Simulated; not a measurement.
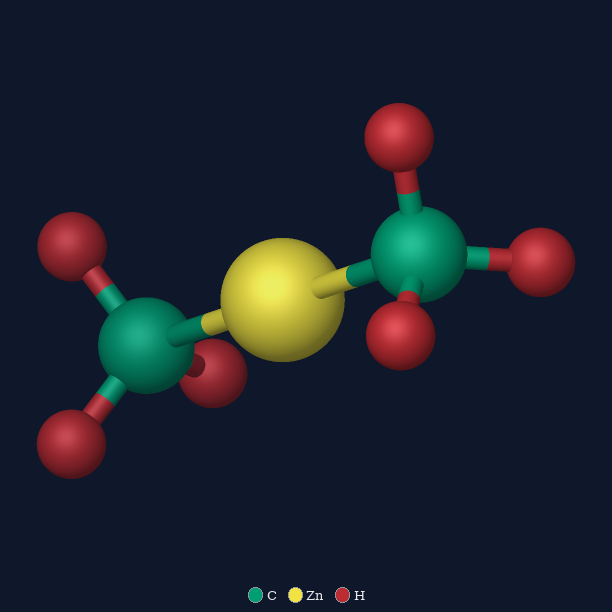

The computed structure is the end point of a PBE0-D4/def2-TZVP optimisation. No frequency run is at hand to confirm it as a minimum. Properties computed with RKS r2SCAN-D4/def2-TZVPPD.

What does the calculation give?

The species is C₂H₆Zn.
- dispersion correction: −2.7 kJ/mol

Timing: the r2SCAN-D4/def2-TZVPPD run behind this (9 atoms in its input) took 1.6 s (wall time) on one NVIDIA H100 GPU, with 4 threads (processor not recorded). The GPU was shared, so the time is rough. The program was a development build.
